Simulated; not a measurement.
**KHfO3: a trial structure relaxed**

Aim: relax a trial structure of KHfO3 and see where it ends.

Computed with an electronic-structure code (DFT PBE, scalar-relativistic, plane waves, PAW, unless a step's input says otherwise).

**1. The system as given**

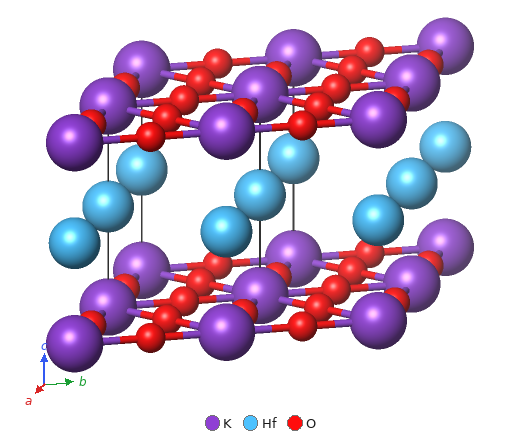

Start, viewed slightly off an axis; potassium purple, hafnium blue, oxygen red. 2×2×1 cells are drawn. Atoms on the faces are drawn again on the opposite ones.

Structure file:

```xyz
5
Lattice="4.1562 0.0000 0.0000 -2.0781 3.5993 0.0000 0.0000 0.0000 5.3891" Properties=species:S:1:pos:R:3 pbc="T T T"
K     0.0000    0.0000    0.0000
Hf    0.0000    0.0000    2.6945
O     2.0781    0.0000    0.0000
O    -1.0390    1.7997    0.0000
O     1.0390    1.7997    0.0000
```

Recipe of the guess: random cell by space group and Wyckoff sites (P6/mmm, No. 191). Lengths come from tabulated atomic sizes and are only a guess.

**2. The guess as it stands, on a coarse mesh**

input.yaml

```yaml
crystal:
  lattice:
    - [4.15617006, 0.0, 0.0]
    - [-2.07808503, 3.59934885, 0.0]
    - [0.0, 0.0, 5.38905352]
  atoms:
    - { symbol: K, position: [0.0, 0.0, 0.0] }
    - { symbol: Hf, position: [0.0, 0.0, 0.5] }
    - { symbol: O, position: [0.5, 0.0, 0.0] }
    - { symbol: O, position: [0.0, 0.5, 0.0] }
    - { symbol: O, position: [0.5, 0.5, 0.0] }
basis:
  ecutwfc: 420
kpoints:
  mp_grid: { grid: [6, 6, 4] }
hamiltonian:
  xc: pbe
scf:
  occupations: { method: gaussian, width: 0.1 }
  lower_state_search: "off"
output:
  forces: true
  stress: true
  eigenvalues: true
```

Command:

```console
$ dft run input.yaml --threads 1 --pin off --max-ram 2560MiB --backend cpu --events-out ev --progress --plain --runs-dir out
```

The program printed, cut to the lines that bear on the results:

```text
[...]
SCF converged after 10 iterations
Free energy (F): -18943.502165 eV
[...]
E sigma→0 (E₀):  -18943.485278 eV
Entropy (-TS):   -0.033774 eV (-6.755 meV/atom)
Fermi energy:    8.878463 eV
[...]
--- Forces (eV/Å), atoms counted from 1 ---
  atom   1  K      0.00000000    -0.00000000     0.00000000
  atom   2  Hf     0.00000000    -0.00000000     0.00000000
  atom   3  O      0.00000000    -0.00000000     0.00000000
  atom   4  O      0.00000000     0.00000000     0.00000000
  atom   5  O      0.00000000    -0.00000000     0.00000000
[...]
--- Stress (GPa, compression-positive) ---
       30.217329       0.000000       0.000000
        0.000000      30.217329       0.000000
        0.000000       0.000000      -0.132731
  P = ⅓ Tr σ = 20.1006 GPa (201.006 kbar)
--- Band table (eV; the first three rows and the last of 21) ---
[...]
```

Wall time 10 s (1 thread of AMD EPYC (Zen 3), shared host); peak memory 0.4 GiB.

The probe gives pressure 20.1 GPa, largest force 0.00 eV/Å, gap on this mesh none (metal). A cheap, loose relaxation comes first.

**3. Coarse relaxation**

Changes to input.yaml since step 2:

```diff
@@ -24 +24,6 @@
   eigenvalues: true
+relax:
+  adjacent_minimum: "off"
+  f_tol: 0.04
+  max_steps: 70
+  cell: { stress_tol: 0.4 }
```

Command:

```console
$ dft run input.yaml --threads 1 --pin off --max-ram 2560MiB --backend cpu --events-out ev --progress --plain --runs-dir out
```

The program printed:

```text
Warning: RAYON_NUM_THREADS=1 ignored (pool sized by the plan → 1); use --threads N
Engine: dft, x86_64-unknown-linux-gnu
Pseudopotentials: kind: paw
Pseudopotential: K, paw, valence charge 9, recommended cutoff 420 eV (normal), K.paw
Pseudopotential: Hf, paw, valence charge 26, recommended cutoff 420 eV (normal), Hf.paw
Pseudopotential: O, paw, valence charge 6, recommended cutoff 420 eV (normal), O.paw
Functional definition: PBE
  parameter kappa = 0.804
  parameter beta = 0.06672455060314922
  exchange = pbe_x(kappa = kappa, mu = beta*pi^2/3)
  correlation = pbe_c(beta = beta)
Crystal: 5 atoms, lattice volume = 80.618 Å³
Basis set: ecut = 420 eV, 1573 PW (Γ), exchange–correlation on 60×60×80 points (8 copies of the dense FFT grid, shifted against one another)
Bands: 32, of which v1, the nominal top of the filled ones, is band 27 counted from 1 (26 counted from 0)
Symmetry: 24 space group operations
Space group: P6/mmm (ITA 191), of the structure as read, at distance tolerance 4.3e-5 Å
k-points: 21 of 144
Non-local potential: K, projectors of the file, l = 0: 3, l = 1: 2, l = 2: 2
Non-local potential: Hf, projectors of the file, l = 0: 3, l = 1: 2, l = 2: 2, l = 3: 3
Non-local potential: O, projectors of the file, l = 0: 2, l = 1: 2, l = 2: 1
PAW form: soft (Blöchl's): semilocal exchange-correlation on the pseudo side does not see the compensation charge
PAW one-centre angular grid: K, 110 points (default); XC on 64 Gauss nodes
PAW one-centre angular grid: Hf, 590 points (default); XC on 64 Gauss nodes
PAW one-centre angular grid: O, 110 points (default); XC on 64 Gauss nodes
Initial density: superposition of atomic densities (neutral atoms: chi_scale 0, normalization atom), corrected by the library's trained network
Initial wavefunctions: pseudopotential atomic-orbital guess
Functional: x = pbe(κ = 0.804, μ = 0.2195149727645171), c = pbe(β = 0.06672455060314922)
SCF iter   1: F=—  HF=-18943.847232 eV  |F-HF|=—  |Δ(HF+E_count)|=         —  Δρ=5.43e-2  dr2=6.36e0  ethr=1.77e-3  ⟨swp⟩=5.3  Hψ=2398  notcnv=0
preconditioner: auto → LDOS  [metal: Δε(μ)=0.036 eV  Ē_g=10.634 eV  σ=0.100 eV  W_gap=0.20  n_scr=22 (ndim 8)  ℏωp=27.1 eV  f_vac=0.013  D(μ)=3.90/eV (n_scr^D=34)  β→1.0]
SCF iter   2: F=—  HF=-18943.836825 eV  |F-HF|=—  |Δ(HF+E_count)|=   1.04e-2  Δρ=6.63e-2  dr2=8.88e0  ethr=1.77e-3  ⟨swp⟩=2.1  Hψ=1049  notcnv=0  defer=14
preconditioner: auto → Kerker (q_TF=auto, 2.544 Å⁻¹)  [metal: Δε(μ)=0.039 eV  Ē_g=10.383 eV  σ=0.100 eV  W_gap=0.21  n_scr=22 (ndim 8)  ℏωp=27.1 eV  f_vac=0.009  D(μ)=6.06/eV (n_scr^D=72)  β→0.5]
SCF iter   3: F=—  HF=-18943.521145 eV  |F-HF|=—  |Δ(HF+E_count)|=   3.16e-1  Δρ=2.50e-2  dr2=1.07e0  ethr=1.77e-3  ⟨swp⟩=2.2  Hψ=861  notcnv=0  defer=10
SCF iter   4: F=—  HF=-18943.497807 eV  |F-HF|=—  |Δ(HF+E_count)|=   2.33e-2  Δρ=4.07e-3  dr2=7.42e-3  ethr=1.77e-3  ⟨swp⟩=1.4  Hψ=750  notcnv=0  defer=7
SCF iter   5: F=—  HF=-18943.500536 eV  |F-HF|=—  |Δ(HF+E_count)|=   2.73e-3  Δρ=2.06e-3  dr2=2.98e-3  ethr=1.40e-5  ⟨swp⟩=2.2  Hψ=1004  notcnv=0  defer=7
SCF iter   6: F=—  HF=-18943.502203 eV  |F-HF|=—  |Δ(HF+E_count)|=   1.67e-3  Δρ=1.17e-3  dr2=5.18e-4  ethr=5.63e-6  ⟨swp⟩=2.0  Hψ=1201  notcnv=0  defer=7
SCF iter   7: F=—  HF=-18943.502190 eV  |F-HF|=—  |Δ(HF+E_count)|=   1.33e-5  Δρ=2.86e-4  dr2=7.48e-5  ethr=9.77e-7  ⟨swp⟩=2.1  Hψ=1095  notcnv=0  defer=7
SCF iter   8: F=—  HF=-18943.502164 eV  |F-HF|=—  |Δ(HF+E_count)|=   2.63e-5  Δρ=1.15e-4  dr2=1.08e-5  ethr=1.41e-7  ⟨swp⟩=2.0  Hψ=1171  notcnv=0  defer=6
SCF iter   9: F=—  HF=-18943.502165 eV  |F-HF|=—  |Δ(HF+E_count)|=   1.15e-6  Δρ=3.74e-5  dr2=1.13e-6  ethr=2.03e-8  ⟨swp⟩=2.0  Hψ=1211  notcnv=0  defer=6
SCF iter  10: F=-18943.502165 eV  HF=-18943.502165 eV  |F-HF|=1.69e-8  |Δ(HF+E_count)|=   2.74e-7  Δρ=1.24e-5  dr2=8.50e-8  ethr=1.89e-10  ⟨swp⟩=4.0  Hψ=2793  notcnv=0
the search or the solves at the SCF's close seem to have found levels that the self-consistency loop had missed (the run counts 1). By its estimate they hold under 1e-12 electrons; where the run keeps them, the occupations were computed again with them
SCF 1 converged in 10 iterations: F = -18943.502165 eV  dr2 = 8.50e-8
relax step   1: F+E_penalty+E_count = -18943.50216499 eV  Δ(F+E_penalty+E_count) = +0.000e0 eV  max|allowed force component| = 3.734e-30 eV/Å  Δτ_max = 0.0000 Å  P = +20.101 GPa  Ω = 80.618 Å³  (10 SCF iters, dr2 threshold 1.00e-7 eV, accepted)
Crystal: 5 atoms, lattice volume = 88.554 Å³
Basis set: ecut = 420 eV, 1751 PW (Γ), exchange–correlation on 60×60×80 points (8 copies of the dense FFT grid, shifted against one another)
Initial density: handed on by an earlier stage of this run
Initial wavefunctions: those handed on with the density
SCF iter   1: F=—  HF=-18944.907847 eV  |F-HF|=—  |Δ(HF+E_count)|=         —  Δρ=4.21e-2  dr2=4.54e0  ethr=3.10e-3  ⟨swp⟩=8.0  Hψ=2665  notcnv=0
preconditioner: auto → LDOS  [metal: Δε(μ)=0.015 eV  Ē_g=10.381 eV  σ=0.100 eV  W_gap=0.08  n_scr=22 (ndim 8)  ℏωp=25.9 eV  f_vac=0.016  D(μ)=5.23/eV (n_scr^D=52)  β→1.0]
SCF iter   2: F=—  HF=-18944.574946 eV  |F-HF|=—  |Δ(HF+E_count)|=   3.33e-1  Δρ=1.81e-2  dr2=2.44e-1  ethr=3.10e-3  ⟨swp⟩=2.0  Hψ=937  notcnv=0  defer=19
SCF iter   3: F=—  HF=-18944.586501 eV  |F-HF|=—  |Δ(HF+E_count)|=   1.16e-2  Δρ=4.53e-3  dr2=3.19e-2  ethr=4.60e-4  ⟨swp⟩=2.1  Hψ=1351  notcnv=0  defer=17
SCF iter   4: F=—  HF=-18944.574518 eV  |F-HF|=—  |Δ(HF+E_count)|=   1.20e-2  Δρ=1.72e-3  dr2=2.40e-3  ethr=6.02e-5  ⟨swp⟩=2.0  Hψ=1270  notcnv=0  defer=12
SCF iter   5: F=—  HF=-18944.573902 eV  |F-HF|=—  |Δ(HF+E_count)|=   6.16e-4  Δρ=6.87e-4  dr2=7.73e-4  ethr=4.53e-6  ⟨swp⟩=2.0  Hψ=1222  notcnv=0  defer=11
SCF iter   6: F=—  HF=-18944.574064 eV  |F-HF|=—  |Δ(HF+E_count)|=   1.62e-4  Δρ=2.96e-4  dr2=1.03e-4  ethr=1.46e-6  ⟨swp⟩=1.5  Hψ=703  notcnv=0  defer=11
SCF iter   7: F=—  HF=-18944.574081 eV  |F-HF|=—  |Δ(HF+E_count)|=   1.70e-5  Δρ=1.04e-4  dr2=1.22e-5  ethr=1.95e-7  ⟨swp⟩=2.4  Hψ=1029  notcnv=0  defer=10
SCF iter   8: F=—  HF=-18944.574085 eV  |F-HF|=—  |Δ(HF+E_count)|=   4.31e-6  Δρ=2.42e-5  dr2=8.25e-7  ethr=2.31e-8  ⟨swp⟩=2.4  Hψ=1219  notcnv=0  defer=10
SCF iter   9: F=-18944.574085 eV  HF=-18944.574085 eV  |F-HF|=9.38e-8  |Δ(HF+E_count)|=   1.18e-7  Δρ=6.91e-6  dr2=7.87e-8  ethr=9.43e-10  ⟨swp⟩=7.4  Hψ=2964  notcnv=0
the search or the solves at the SCF's close seem to have found levels that the self-consistency loop had missed (the run counts 2). By its estimate they hold under 1e-12 electrons; where the run keeps them, the occupations were computed again with them
SCF 2 converged in 9 iterations: F = -18944.574085 eV  dr2 = 7.87e-8
relax step   2: F+E_penalty+E_count = -18944.57408511 eV  Δ(F+E_penalty+E_count) = -1.072e0 eV  max|allowed force component| = 3.524e-30 eV/Å  Δτ_max = 0.0000 Å  P = +8.450 GPa  Ω = 88.554 Å³  energy of the carried Pulay correction = -1.899e-2 eV  (9 SCF iters, dr2 threshold 5.00e-7 eV, accepted)
Crystal: 5 atoms, lattice volume = 93.189 Å³
Basis set: ecut = 420 eV, 1823 PW (Γ), exchange–correlation on 60×60×80 points (8 copies of the dense FFT grid, shifted against one another)
iter 1 solved again at ethr=2.23e-3 eV; its pass at ethr=3.10e-3 eV (dr2=1.18e0 eV) is discarded
SCF iter   1: F=—  HF=-18945.080748 eV  |F-HF|=—  |Δ(HF+E_count)|=         —  Δρ=2.39e-2  dr2=1.18e0  ethr=2.23e-3  ⟨swp⟩=1.0  Hψ=4097  notcnv=0
preconditioner: auto → LDOS  [insulator: Δε(μ)=0.110 eV  Ē_g=10.249 eV  σ=0.100 eV  W_gap=0.53  n_scr=22 (ndim 8)  ℏωp=25.2 eV  f_vac=0.029  D(μ)=3.59/eV (n_scr^D=22)  ε∞_Penn≈7.1  β→1.0]
SCF iter   2: F=—  HF=-18944.979119 eV  |F-HF|=—  |Δ(HF+E_count)|=   1.02e-1  Δρ=1.43e-2  dr2=2.72e-1  ethr=2.23e-3  ⟨swp⟩=2.4  Hψ=1246  notcnv=0
SCF iter   3: F=—  HF=-18944.962530 eV  |F-HF|=—  |Δ(HF+E_count)|=   1.66e-2  Δρ=4.20e-3  dr2=4.00e-2  ethr=5.14e-4  ⟨swp⟩=2.5  Hψ=1014  notcnv=0
SCF iter   4: F=—  HF=-18944.960502 eV  |F-HF|=—  |Δ(HF+E_count)|=   2.03e-3  Δρ=1.14e-3  dr2=1.09e-3  ethr=7.54e-5  ⟨swp⟩=2.0  Hψ=994  notcnv=0
SCF iter   5: F=—  HF=-18944.959662 eV  |F-HF|=—  |Δ(HF+E_count)|=   8.40e-4  Δρ=6.83e-4  dr2=4.12e-4  ethr=2.06e-6  ⟨swp⟩=2.3  Hψ=1225  notcnv=0
SCF iter   6: F=—  HF=-18944.959679 eV  |F-HF|=—  |Δ(HF+E_count)|=   1.65e-5  Δρ=3.00e-4  dr2=1.62e-4  ethr=7.77e-7  ⟨swp⟩=1.4  Hψ=868  notcnv=0
SCF iter   7: F=—  HF=-18944.959677 eV  |F-HF|=—  |Δ(HF+E_count)|=   2.18e-6  Δρ=3.49e-5  dr2=1.11e-6  ethr=3.06e-7  ⟨swp⟩=2.2  Hψ=982  notcnv=0
SCF iter   8: F=-18944.959676 eV  HF=-18944.959677 eV  |F-HF|=3.46e-8  |Δ(HF+E_count)|=   6.12e-8  Δρ=9.57e-6  dr2=9.44e-8  ethr=9.43e-10  ⟨swp⟩=7.7  Hψ=3427  notcnv=0
the search or the solves at the SCF's close seem to have found levels that the self-consistency loop had missed (the run counts 2). By its estimate they hold under 1e-12 electrons; where the run keeps them, the occupations were computed again with them
SCF 3 converged in 8 iterations: F = -18944.959676 eV  dr2 = 9.44e-8
relax step   3: F+E_penalty+E_count = -18944.95967647 eV  Δ(F+E_penalty+E_count) = -3.856e-1 eV  max|allowed force component| = 1.125e-29 eV/Å  Δτ_max = 0.0000 Å  P = +0.972 GPa  Ω = 93.189 Å³  energy of the carried Pulay correction = -2.720e-2 eV  (8 SCF iters, dr2 threshold 5.00e-7 eV, accepted)
[... 11 lines left out ...]
relax step   4: F+E_penalty+E_count = -18944.96285820 eV  Δ(F+E_penalty+E_count) = -3.182e-3 eV  max|allowed force component| = 3.471e-30 eV/Å  Δτ_max = 0.0000 Å  P = +0.144 GPa  Ω = 94.005 Å³  energy of the carried Pulay correction = -2.887e-2 eV  (6 SCF iters, dr2 threshold 5.00e-7 eV, accepted)
[... 12 lines left out ...]
relax step   5: F+E_penalty+E_count = -18945.09237397 eV  Δ(F+E_penalty+E_count) = -1.295e-1 eV  max|allowed force component| = 2.314e-30 eV/Å  Δτ_max = 0.0000 Å  P = +1.957 GPa  Ω = 94.005 Å³  stress off target by 2.76e0 GPa  SCF on the basis re-selected at this cell (its energy is not comparable with the rows above)  (7 SCF iters)
[... 13 lines left out ...]
relax step   6: F+E_penalty+E_count = -18945.10909076 eV  Δ(F+E_penalty+E_count) = -1.672e-2 eV  max|allowed force component| = 9.359e-29 eV/Å  Δτ_max = 0.0000 Å  P = +0.451 GPa  Ω = 96.231 Å³  energy of the carried Pulay correction = -6.078e-3 eV  (7 SCF iters, dr2 threshold 5.00e-7 eV, accepted)
[... 11 lines left out ...]
relax step   7: F+E_penalty+E_count = -18945.10724401 eV  Δ(F+E_penalty+E_count) = +1.847e-3 eV  max|allowed force component| = 1.769e-28 eV/Å  Δτ_max = 0.0000 Å  P = +0.007 GPa  Ω = 97.266 Å³  energy of the carried Pulay correction = -9.314e-3 eV  (7 SCF iters, dr2 threshold 5.00e-7 eV, accepted)
iter 1 solved again at ethr=3.28e-7 eV; its pass at ethr=3.10e-3 eV (dr2=1.74e-4 eV) is discarded
SCF iter   1: F=—  HF=-18945.117110 eV  |F-HF|=—  |Δ(HF+E_count)|=         —  Δρ=3.05e-4  dr2=2.96e-5  ethr=3.28e-7  ⟨swp⟩=3.0  Hψ=4175  notcnv=0
preconditioner: auto → LDOS  [metal: Δε(μ)=0.020 eV  Ē_g=10.089 eV  σ=0.100 eV  W_gap=0.11  n_scr=22 (ndim 8)  ℏωp=24.7 eV  f_vac=0.061  D(μ)=6.39/eV (n_scr^D=70)  β→1.0]
SCF iter   2: F=—  HF=-18945.117226 eV  |F-HF|=—  |Δ(HF+E_count)|=   1.17e-4  Δρ=1.53e-4  dr2=3.12e-5  ethr=5.59e-8  ⟨swp⟩=2.0  Hψ=1118  notcnv=0
SCF iter   3: F=—  HF=-18945.117226 eV  |F-HF|=—  |Δ(HF+E_count)|=   2.65e-7  Δρ=2.55e-5  dr2=4.66e-7  ethr=5.59e-8  ⟨swp⟩=1.0  Hψ=673  notcnv=0
SCF iter   4: F=—  HF=-18945.117228 eV  |F-HF|=—  |Δ(HF+E_count)|=   1.35e-6  Δρ=2.46e-5  dr2=1.16e-6  ethr=8.80e-10  ⟨swp⟩=2.0  Hψ=1241  notcnv=0
SCF iter   5: F=—  HF=-18945.117227 eV  |F-HF|=—  |Δ(HF+E_count)|=   2.57e-7  Δρ=4.33e-6  dr2=2.71e-8  ethr=8.80e-10  ⟨swp⟩=2.0  Hψ=1137  notcnv=0
SCF iter   6: F=-18945.117227 eV  HF=-18945.117227 eV  |F-HF|=1.27e-10  |Δ(HF+E_count)|=   1.03e-9  Δρ=6.68e-7  dr2=3.01e-10  ethr=6.04e-12  ⟨swp⟩=3.0  Hψ=2532  notcnv=0
SCF 8 converged in 6 iterations: F = -18945.117227 eV  dr2 = 3.01e-10
relax step   8: F+E_penalty+E_count = -18945.11722730 eV  Δ(F+E_penalty+E_count) = -9.983e-3 eV  max|allowed force component| = 1.795e-28 eV/Å  Δτ_max = 0.0000 Å  P = +0.051 GPa  Ω = 97.266 Å³  stress off target by 7.27e-2 GPa  SCF on the basis re-selected at this cell (its energy is not comparable with the rows above)  (6 SCF iters)
basis re-selected at this cell: Δ(F+E_penalty+E_count) = -9.983e-3 eV, ΔP = +0.044 GPa vs the last step (what re-selecting the basis moved, of the pressure what is left beyond the Pulay correction that the steps carried, after the strain that the cell walked since its last selection, with what the two solves' SCF thresholds leave and, on support functions, any second-order correction that the steps lacked; it is no measure of the basis error at this ecutwfc). This SCF's stress stands 7.27e-2 GPa from its target on what of the cell is left free (relax.cell.stress_tol is 4.00e-1 GPa) and its largest allowed force component is 1.80e-28 eV/Å (relax.f_tol is 4.00e-2 eV/Å): within both
SCF converged after 6 iterations
Free energy (F): -18945.117227 eV
Harris-Foulkes:  -18945.117227 eV  (|F-HF|=1.27e-10)
Internal energy: -18945.085232 eV  (E = F + TS)
E sigma→0 (E₀):  -18945.101229 eV
Entropy (-TS):   -0.031996 eV (-6.399 meV/atom)
Fermi energy:    6.345502 eV
--- Per-component energies (eV) ---
  E_band       = -462.831816
  E_kinetic    = 1181.293077
  E_local      = -8704.602777  (includes V_loc(G=0)·N_el)
  E_nonlocal   = -1085.889976
  E_hartree    = 3775.263775
  E_xc         = -647.299825
  E_vxc        = -700.986300  (∫ρ·V_xc dr)
  E_paw        = -8176.723551  (= ΣΔE_a)
  E_vpaw       = 1296.818632  (= ΣTr[D̂ρ^β])
  E_aug_tail   = 0.006756  (compensation charges beyond the density's cutoff)
  E_ewald      = -5287.132711
  E_smearing   = -0.031996  (= −TS)
  E_closure    = 0.000000  (closes the sum)
  Σ components = -18945.117227   (vs F -18945.117227, Δ=0.00e0)
--- Forces (eV/Å), atoms counted from 1 ---
  atom   1  K      0.00000000     0.00000000     0.00000000
  atom   2  Hf    -0.00000000     0.00000000     0.00000000
  atom   3  O      0.00000000     0.00000000    -0.00000000
  atom   4  O      0.00000000    -0.00000000     0.00000000
  atom   5  O      0.00000000     0.00000000    -0.00000000
  max |Σ_I F_I| component: 1.36e-28 eV/Å
--- Stress (GPa, compression-positive) ---
        0.072677       0.000000       0.000000
        0.000000       0.072677       0.000000
        0.000000       0.000000       0.007318
  P = ⅓ Tr σ = 0.0509 GPa (0.509 kbar)
--- Band table (eV; the first three rows and the last of 21) ---
  k-point 0: bands = ["-58.6460", "-27.2636", "-27.1227", "-27.1227", "-22.2712", "-11.1055", "-9.2661", "-9.2661", "-8.6403", "-8.6391", "-8.6233", "-8.6233", "-8.6206", "-8.5899", "-8.5899", "-6.5843", "-5.9325", "-5.9325", "1.9368", "3.5938", "4.0922", "4.6923", "4.6923", "5.4476", "5.4476", "5.9386", "6.2616", "6.2616", "6.5049", "6.5049", "6.6930", "7.7373"]
  k-point 1: bands = ["-58.6460", "-27.2869", "-27.1226", "-27.1226", "-22.2085", "-11.1036", "-9.2658", "-9.2658", "-8.6403", "-8.6391", "-8.6226", "-8.6226", "-8.5971", "-8.5874", "-8.5874", "-6.8911", "-5.9523", "-5.9523", "1.9413", "2.9023", "4.6789", "4.6789", "5.2098", "5.2466", "5.2466", "6.6023", "6.6023", "6.6927", "6.7584", "6.7584", "6.9250", "7.7394"]
  k-point 2: bands = ["-58.6460", "-27.3098", "-27.1225", "-27.1225", "-22.1458", "-11.1017", "-9.2655", "-9.2655", "-8.6403", "-8.6391", "-8.6220", "-8.6220", "-8.5850", "-8.5850", "-8.5655", "-7.1877", "-5.9719", "-5.9719", "1.9455", "2.5870", "4.6689", "4.6689", "5.0978", "5.0978", "5.9224", "6.6930", "6.9620", "6.9620", "7.0105", "7.0105", "7.7467", "7.7467"]
  k-point 20: bands = ["-58.6459", "-27.3088", "-27.1258", "-27.1258", "-22.1160", "-10.7693", "-10.7693", "-9.2157", "-8.6403", "-8.6396", "-8.6230", "-8.6230", "-8.5854", "-8.5854", "-8.5651", "-7.1524", "-4.9218", "-4.9218", "3.8100", "3.8100", "3.8670", "3.8670", "3.9408", "5.0789", "5.7356", "5.7356", "6.7648", "6.7648", "6.8214", "6.8214", "6.8790", "7.0467"]
--- Relaxed structure (6 steps of the walk, 6 accepted, 2 SCFs on fresh bases) ---
  F+E_penalty+E_count = -18945.11722730 eV   max|allowed force component| = 1.795e-28 eV/Å   (the final SCF, on the basis selected at the relaxed cell)
  cell:  # Å, volume = 97.2655 Å³
    - [4.650753854583931, 3.0882038651501233e-35, 0.0]
    - [-2.3253769272919653, 4.027670984818084, 0.0]
    - [0.0, 0.0, 5.192561083064409]
  atoms:
    - { symbol: K, position: [4.935299177198151e-35, -2.8304057554432003e-35, 0.0] }
    - { symbol: Hf, position: [9.092823742919952e-35, 1.4873129074295063e-34, 0.5000000000000001] }
    - { symbol: O, position: [0.5, -6.378428231651077e-35, 0.0] }
    - { symbol: O, position: [0.0, 0.5, 0.0] }
    - { symbol: O, position: [0.5, 0.5, 0.0] }
```

It took 71 s on 1 thread of AMD EPYC (Zen 3), shared host; peak memory 0.42 GiB.

The steps of the relaxation:

```
step  E - E(step 1) (eV/cell)  largest force component (eV/Å)  pressure (GPa)  volume (Å³)
   1                   0.0000                          0.0000           20.10        80.62
   2                  -1.0719                          0.0000            8.45        88.55
   3                  -1.4575                          0.0000            0.97        93.19
   4                  -1.4607                          0.0000            0.14        94.00
   5                  -1.5902                          0.0000            1.96        94.00
   6                  -1.6069                          0.0000            0.45        96.23
   7                  -1.6051                          0.0000            0.01        97.27
   8                  -1.6151                          0.0000            0.05        97.27
```

Step 1 is the start. Steps 5, 8 each repeat the geometry before them on a plane-wave basis chosen anew, so the energy can jump there without any move. The walk judges its steps with a correction for the finite basis (Pulay term) that this column leaves out, so accepted steps can climb here and lower ones be refused.

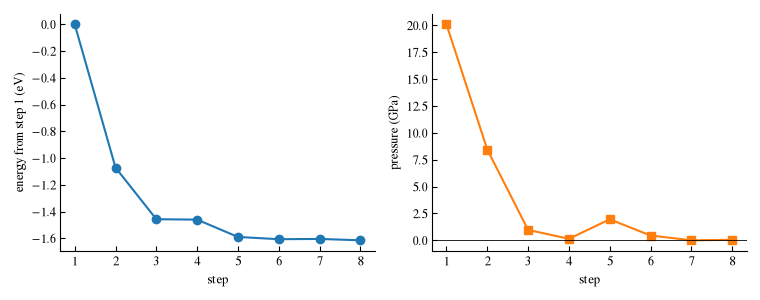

Energy and pressure along the relaxation.

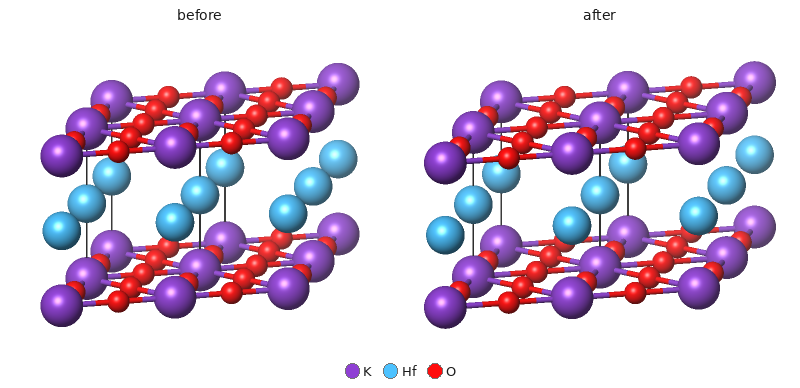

The structure before (left) and after (right) the relaxation, drawn at the same scale.

|  | before | after | change |
| --- | --- | --- | --- |
| a (Å) | 4.156 | 4.651 | +11.9 % |
| b (Å) | 4.156 | 4.651 | +11.9 % |
| c (Å) | 5.389 | 5.193 | -3.6 % |
| volume (Å³/atom) | 16.12 | 19.45 | +20.7 % |
| shortest distance (Å) | 2.078 | 2.325 | +11.9 % |
| space group (0.01 Å) | P6/mmm | P6/mmm | same |

Forces and stress were held to the start's 24 operations: a distortion of lower symmetry was not tested.

[end of part 1 of 2]
